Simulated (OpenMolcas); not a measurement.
# Excited-state calculation of C₂H₆Cl₂Si (part 1 of 2)

- system: C₂H₆Cl₂Si
- method: RASSCF/ANO-L-VDZP (OpenMolcas 26.06)

The geometry comes from this level: PBE0-D4/def2-TZVP.

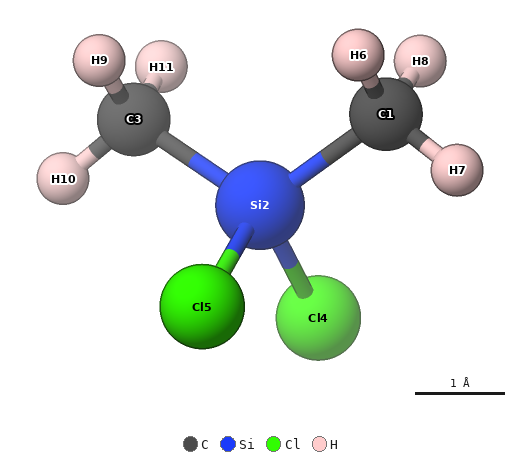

The structure (ball-and-stick view, seen at a tilt; atoms are numbered from 1 in the order of the input). Bond lengths as drawn: Cl–Si 2.06 Å, C–H 1.09 Å and C–Si 1.85 Å.

### Input
```
* C2H6Cl2Si RASSCF
>>> EXPORT MOLCAS_PRINT=2
&GATEWAY
Coord=struct.xyz
Basis=ANO-L-VDZP
Group=NoSym
RICD
&SEWARD
&RASSCF
FileOrb=$CurrDir/step2.RasOrb
Spin=1
Nactel=6 1 1
Inactive=30
Ras1=3
Ras2=0
Ras3=6
CIRoot=3 3 1
OrbListing=Nothing
```

### File struct.xyz
```
11

C     -1.474780     0.260330     0.569630
Si     0.049440     0.400780    -0.470390
C      1.413930    -0.753620     0.009340
Cl    -0.457830     0.039560    -2.432040
Cl     0.750400     2.332220    -0.351670
H     -1.240880     0.476080     1.614990
H     -2.234960     0.966850     0.231850
H     -1.886320    -0.749770     0.503510
H      1.724400    -0.565080     1.039920
H      2.278000    -0.616910    -0.643230
H      1.078600    -1.790430    -0.071900
```

Launch command:
```bash
export MOLCAS_MEM=1860
pymolcas step4.input > step4.log
```

### What the program printed
```
--- Start Module: gateway ---

                                              &GATEWAY

                       available to each process: 1.9 GB of memory, 1 thread

++    Symmetry information:
      ---------------------

                    Character Table for C1

                             E
                    a        1  x, y, xy, Rz, z, xz, Ry, yz, Rx, I
--

++    Basis set information:
      ----------------------

      Basis set label: C.ANO-L...3S2P1D.

      Electronic valence basis set:
      ------------------
      Associated Effective Charge   6.000000 au
      Associated Actual Charge      6.000000 au
      Nuclear Model: Point charge

      Shell  nPrim  nBasis  Cartesian Spherical Contaminant
         s      14       3        X
         p       9       2        X
         d       4       1                 X

      Basis set label: SI.ANO-L...4S3P1D.

      Electronic valence basis set:
      ------------------
      Associated Effective Charge  14.000000 au
      Associated Actual Charge     14.000000 au
      Nuclear Model: Point charge

      Shell  nPrim  nBasis  Cartesian Spherical Contaminant
         s      17       4        X
         p      12       3        X
         d       5       1                 X

      Basis set label: C.ANO-L...3S2P1D.

      Electronic valence basis set:
      ------------------
      Associated Effective Charge   6.000000 au
      Associated Actual Charge      6.000000 au
      Nuclear Model: Point charge

      Shell  nPrim  nBasis  Cartesian Spherical Contaminant
         s      14       3        X
         p       9       2        X
         d       4       1                 X

      Basis set label: CL.ANO-L...4S3P1D.

      Electronic valence basis set:
      ------------------
      Associated Effective Charge  17.000000 au
      Associated Actual Charge     17.000000 au
      Nuclear Model: Point charge

      Shell  nPrim  nBasis  Cartesian Spherical Contaminant
         s      17       4        X
         p      12       3        X
         d       5       1                 X

      Basis set label: H.ANO-L...2S1P.

      Electronic valence basis set:
      ------------------
      Associated Effective Charge   1.000000 au
      Associated Actual Charge      1.000000 au
      Nuclear Model: Point charge

      Shell  nPrim  nBasis  Cartesian Spherical Contaminant
         s       8       2        X
         p       4       1        X
--

++    Molecular structure info:
      -------------------------

                    ************************************************
                    **** Cartesian Coordinates / bohr, angstrom ****
                    ************************************************

     Center  Label                x              y              z                     x              y              z
        1      C1              -2.786930       0.491952       1.076445             -1.474780       0.260330       0.569630
        2      SI2              0.093428       0.757364      -0.888908              0.049440       0.400780      -0.470390
        3      C3               2.671940      -1.424135       0.017650              1.413930      -0.753620       0.009340
        4      CL4             -0.865173       0.074758      -4.595890             -0.457830       0.039560      -2.432040
        5      CL5              1.418050       4.407257      -0.664560              0.750400       2.332220      -0.351670
        6      H6              -2.344923       0.899661       3.051889             -1.240880       0.476080       1.614990
        7      H7              -4.223462       1.827082       0.438133             -2.234960       0.966850       0.231850
        8      H8              -3.564628      -1.416860       0.951496             -1.886320      -0.749770       0.503510
        9      H9               3.258644      -1.067846       1.965164              1.724400      -0.565080       1.039920
       10      H10              4.304796      -1.165791      -1.215529              2.278000      -0.616910      -0.643230
       11      H11              2.038259      -3.383422      -0.135871              1.078600      -1.790430      -0.071900

                    ***************************************
                    *    InterNuclear Distances / bohr    *
                    ***************************************

               1 C1            2 SI2           3 C3            4 CL4           5 CL5           6 H6
    1 C1       0.000000
    2 SI2      3.497073        0.000000
    3 C3       5.881472        3.497072        0.000000
    4 CL4      6.003547        3.889290        6.003549        0.000000
    5 CL5      6.003547        3.889302        6.003565        6.280049        0.000000
    6 H6       2.064940        4.636344        6.306787        7.833176        6.346274        0.000000
    7 H7       2.062435        4.641215        7.635038        6.300010        6.300786        3.349737
    8 H8       2.064943        4.636347        6.306101        6.347083        7.833203        3.356426
    9 H9       6.306486        4.636347        2.064939        7.833188        6.346652        6.037551
   10 H10      7.635040        4.641210        2.062447        6.300348        6.300455        8.166744
   11 H11      6.306401        4.636329        2.064928        6.346707        7.833189        6.907887

               7 H7            8 H8            9 H9           10 H10          11 H11
    7 H7       0.000000
    8 H8       3.349741        0.000000
    9 H9       8.166660        6.906980        0.000000
   10 H10      9.188203        8.166203        3.349751        0.000000
   11 H11      8.166271        6.036727        3.356424        3.349737        0.000000

                    *******************************************
                    *    InterNuclear Distances / angstrom    *
                    *******************************************

               1 C1            2 SI2           3 C3            4 CL4           5 CL5           6 H6
    1 C1       0.000000
    2 SI2      1.850571        0.000000
    3 C3       3.112341        1.850571        0.000000
    4 CL4      3.176940        2.058124        3.176941        0.000000
    5 CL5      3.176940        2.058130        3.176950        3.323259        0.000000
    6 H6       1.092719        2.453448        3.337408        4.145138        3.358304        0.000000
    7 H7       1.091393        2.456025        4.040288        3.333822        3.334232        1.772604
    8 H8       1.092721        2.453449        3.337045        3.358732        4.145152        1.776144
    9 H9       3.337248        2.453449        1.092719        4.145145        3.358504        3.194934
   10 H10      4.040289        2.456022        1.091400        3.334001        3.334057        4.321655
   11 H11      3.337203        2.453440        1.092713        3.358533        4.145145        3.655496

               7 H7            8 H8            9 H9           10 H10          11 H11
    7 H7       0.000000
    8 H8       1.772606        0.000000
    9 H9       4.321611        3.655016        0.000000
   10 H10      4.862188        4.321368        1.772612        0.000000
   11 H11      4.321405        3.194498        1.776143        1.772605        0.000000

                    **************************************
                    *    Valence Bond Angles / degree    *
                    **************************************
                          Atom centers                 Phi
                      6 H6       1 C1       7 H7       108.50
                      6 H6       1 C1       8 H8       108.72
                      7 H7       1 C1       8 H8       108.50
                      9 H9       3 C3      10 H10      108.50
                      9 H9       3 C3      11 H11      108.73
                     10 H10      3 C3      11 H11      108.50
--

            Nuclear Potential Energy            364.65420193 au

--- Stop Module: gateway /rc=_RC_ALL_IS_WELL_ ---
--- Module gateway spent 1 second ---

--- Start Module: seward ---

                                              &SEWARD

                       available to each process: 1.9 GB of memory, 1 thread

               SEWARD will generate:
                  Multipole Moment integrals up to order  2
                  Kinetic Energy integrals
                  Nuclear Attraction integrals (point charge)
                  One-Electron Hamiltonian integrals
                  Velocity integrals
                  Orbital angular momentum around (  0.1565   1.2691  -1.4895 )
                  Velocity quadrupole around (  0.1565   1.2691  -1.4895 )
                  RI decomposed two-electron repulsion integrals stored Cholesky style
                   - acCD auxiliary basis
                   - CD Threshold:   1.00E-04

                   Integrals are discarded if absolute value <: 1.00E-14
                   Integral cutoff threshold is set to       <: 1.00E-16

            Nuclear Potential Energy            364.65420193 au

      Basis set specifications :
      Symmetry species         a
      Basis functions          112

--- Stop Module: seward /rc=_RC_ALL_IS_WELL_ ---
--- Module seward spent 4 seconds ---

--- Start Module: rasscf ---

                                              &RASSCF

                       available to each process: 1.9 GB of memory, 1 thread

      Header of the ONEINT file:
      --------------------------

      OrdInt status: non-squared

      Cartesian coordinates in angstrom:
      -----------------------------------------------------
      No.  Label        X            Y            Z
      -----------------------------------------------------
       1   C1        -1.47478000   0.26033000   0.56963000
       2   SI2        0.04944000   0.40078000  -0.47039000
       3   C3         1.41393000  -0.75362000   0.00934000
       4   CL4       -0.45783000   0.03956000  -2.43204000
       5   CL5        0.75040000   2.33222000  -0.35167000
       6   H6        -1.24088000   0.47608000   1.61499000
       7   H7        -2.23496000   0.96685000   0.23185000
       8   H8        -1.88632000  -0.74977000   0.50351000
       9   H9         1.72440000  -0.56508000   1.03992000
      10   H10        2.27800000  -0.61691000  -0.64323000
      11   H11        1.07860000  -1.79043000  -0.07190000
      -----------------------------------------------------
      Nuclear repulsion energy =  364.65420193

++    Wave function specifications:
      -----------------------------

      Number of closed shell electrons          60
      Number of electrons in active shells       6
      Max number of holes in RAS1 space          1
      Max nr of electrons in RAS3 space          1
      Number of inactive orbitals               30
      Number of active orbitals                  9
      Number of secondary orbitals              73
      Spin quantum number                      0.0
      State symmetry                             1
--

++    Orbital specifications:
      -----------------------

      Symmetry species                           1
                                                 a
      Frozen orbitals                            0
      Inactive orbitals                         30
      Active orbitals                            9
      RAS1 orbitals                              3
      RAS2 orbitals                              0
      RAS3 orbitals                              6
      Secondary orbitals                        73
      Deleted orbitals                           0
      Number of basis functions                112
--

++    CI expansion specifications:
      ----------------------------

      Number of CSFs                            19
      Number of spin combinations               19
      Number of determinants                    37
      Number of root(s) required                 3
      Root chosen for geometry opt.              3
      CI roots used                              1     2     3
      weights                                0.333 0.333 0.333
      highest root included in the CI            3
      max. size of the explicit Hamiltonian     19
--

++    Optimization specifications:
      ----------------------------

      RASSCF algorithm: LK RI/DF
      Maximum number of macro iterations       200
      Maximum number of SX iterations          100
      Threshold for RASSCF energy            1.000E-08
      Threshold for max MO rotation          1.000E-01
      Threshold for max BLB element          1.000E-04
      Level shift parameter                  5.000E-01
      Make Quasi-Newton update
--

      The MO-coefficients are taken from the file:
      step2.RasOrb
      Title: RASSCF average (pseudo-natural) orbitals

      Total molecular charge    0.00

      ************************************************************************************************************************
      *                                            Wave function control section                                             *
      ************************************************************************************************************************

                                         RASSCF iterations: Energy and convergence statistics
                                         ----------------------------------------------------

          iter iter root      energy       change     param      element    value   shift minimum  type update hh:mm:ss
 Nr of preliminary CI iterations:   1
      Total energies have been shifted. Add                -1000.00 au
        1   1   27    0  -287.12976774    0.00E+00  -3.48E-01*  33  35 1  1.34E-02*  0.32   0.00    SX    NO    0:00:01
        2   1   26    0  -287.13127783   -1.51E-03* -2.97E-01*  33  34 1 -8.46E-03*  0.31   0.00    SX    NO    0:00:00
        3   1   25    0  -287.13182184   -5.44E-04* -1.55E-01*  33  34 1 -6.43E-03*  0.31   0.00    SX    NO    0:00:00
        4   1   24    0  -287.13206739   -2.46E-04* -7.64E-02   33  34 1 -4.68E-03*  0.31   0.00    SX    NO    0:00:00
        5   1   24    0  -287.13218895   -1.22E-04* -8.52E-02   33  34 1 -3.42E-03*  0.31   2.50    LS   YES    0:00:00
        6   1   23    0  -287.13228000   -9.10E-05* -9.23E-02   33  34 1 -2.00E-03*  0.31   2.50    LS   YES    0:00:00
        7   1   23    0  -287.13232131   -4.13E-05*  4.36E-02   32  41 1 -1.46E-03*  0.31   1.19    QN   YES    0:00:00
        8   1   23    0  -287.13235810   -3.68E-05*  5.14E-02   33  39 1  6.06E-04*  0.31   2.50    LS   YES    0:00:00
        9   1   22    0  -287.13238599   -2.79E-05* -9.69E-02   32  37 1  9.00E-04*  0.31   2.26    QN   YES    0:00:00
       10   1   21    0  -287.13242382   -3.78E-05* -1.57E-01*  32  41 1  1.38E-03*  0.31   2.48    QN   YES    0:00:00
       11   1   22    0  -287.13247015   -4.63E-05* -1.77E-01*  32  41 1  1.55E-03*  0.31   2.18    QN   YES    0:00:00
       12   1   22    0  -287.13251093   -4.08E-05* -1.85E-01*  32  41 1  1.33E-03*  0.31   2.22    QN   YES    0:00:00
       13   1   22    0  -287.13254772   -3.68E-05* -1.83E-01*  33  34 1  1.05E-03*  0.31   2.17    QN   YES    0:00:00
       14   1   22    0  -287.13258085   -3.31E-05* -1.35E-01*  27  34 1 -6.53E-04*  0.31   1.69    QN   YES    0:00:00
       15   1   22    0  -287.13260686   -2.60E-05*  3.26E-02   33  39 1 -7.62E-04*  0.31   1.41    QN   YES    0:00:00
       16   1   21    0  -287.13263108   -2.42E-05* -2.28E-02   32  41 1 -7.83E-04*  0.31   1.62    QN   YES    0:00:00
       17   1   21    0  -287.13264642   -1.53E-05* -2.70E-02   32  41 1 -7.04E-04*  0.31   1.59    QN   YES    0:00:00
       18   1   20    0  -287.13265614   -9.72E-06*  2.42E-02   31  37 1  3.27E-04*  0.31   1.78    QN   YES    0:00:00
       19   1   19    0  -287.13266421   -8.07E-06* -2.43E-02   33  39 1  2.95E-04*  0.31   1.93    QN   YES    0:00:00
       20   1   19    0  -287.13267085   -6.64E-06*  1.94E-02   32  41 1  4.88E-04*  0.31   1.98    QN   YES    0:00:00
       21   1   19    0  -287.13267715   -6.30E-06*  2.58E-02   32  41 1  5.43E-04*  0.31   1.93    QN   YES    0:00:00
       22   1   19    0  -287.13268332   -6.17E-06* -2.90E-02   33  34 1  3.50E-04*  0.31   1.89    QN   YES    0:00:00
       23   1   19    0  -287.13268967   -6.35E-06* -3.51E-02   31  37 1 -3.71E-04*  0.31   1.96    QN   YES    0:00:00
       24   1   20    0  -287.13269587   -6.20E-06* -3.63E-02   33  39 1 -3.62E-04*  0.31   2.13    QN   YES    0:00:00
       25   1   20    0  -287.13270164   -5.78E-06* -3.75E-02   32  41 1 -4.84E-04*  0.31   2.28    LS   YES    0:00:00
       26   1   20    0  -287.13270380   -2.16E-06* -1.18E-02   32  41 1 -6.66E-04*  0.31   1.09    QN   YES    0:00:00
       27   1   19    0  -287.13270761   -3.81E-06*  3.96E-02   32  41 1 -4.77E-04*  0.31   2.50    QN   YES    0:00:00
       28   1   19    0  -287.13271537   -7.75E-06*  2.69E-02   33  39 1  2.02E-04*  0.31   1.33    QN   YES    0:00:00
       29   1   18    0  -287.13271808   -2.72E-06*  4.43E-02   32  41 1  2.74E-04*  0.31   2.38    QN   YES    0:00:00
       30   1   19    0  -287.13272190   -3.81E-06*  4.91E-02   32  41 1  3.63E-04*  0.31   2.02    QN   YES    0:00:00
       31   1   19    0  -287.13272563   -3.73E-06*  4.97E-02   32  41 1  3.07E-04*  0.31   2.30    LS   YES    0:00:00
       32   1   20    0  -287.13272717   -1.54E-06* -1.67E-02   32  41 1  2.48E-04*  0.31   1.18    QN   YES    0:00:00
       33   1   20    0  -287.13272998   -2.82E-06* -5.13E-02   19  87 1  1.34E-04*  0.31   2.50    QN   YES    0:00:00
       34   1   19    0  -287.13273767   -7.69E-06* -3.77E-02   33  39 1 -2.45E-04*  0.31   1.63    QN   YES    0:00:00
       35   1   19    0  -287.13274101   -3.34E-06* -4.06E-02   33  39 1 -3.13E-04*  0.31   1.96    QN   YES    0:00:00
       36   1   19    0  -287.13274410   -3.08E-06* -4.27E-02   33  39 1 -2.79E-04*  0.31   2.00    QN   YES    0:00:00
       37   1   20    0  -287.13274730   -3.20E-06* -3.24E-02   33  39 1 -1.48E-04*  0.31   1.78    QN   YES    0:00:00
       38   1   19    0  -287.13275012   -2.82E-06* -1.89E-02   30  35 1  1.31E-04*  0.31   1.70    QN   YES    0:00:00
       39   1   19    0  -287.13275235   -2.22E-06* -1.21E-02   33  39 1  1.76E-04*  0.31   1.73    QN   YES    0:00:00
       40   1   18    0  -287.13275393   -1.59E-06* -1.03E-02   33  39 1  2.08E-04*  0.31   1.75    QN   YES    0:00:00
       41   1   17    0  -287.13275516   -1.23E-06* -1.37E-02   33  39 1  1.50E-04*  0.31   1.88    QN   YES    0:00:00
```

The OpenMolcas run behind this (11 atoms in its input) took 52 s of wall time on one thread of AMD EPYC 7R43 (Zen 3). The host was shared, so the time is rough.
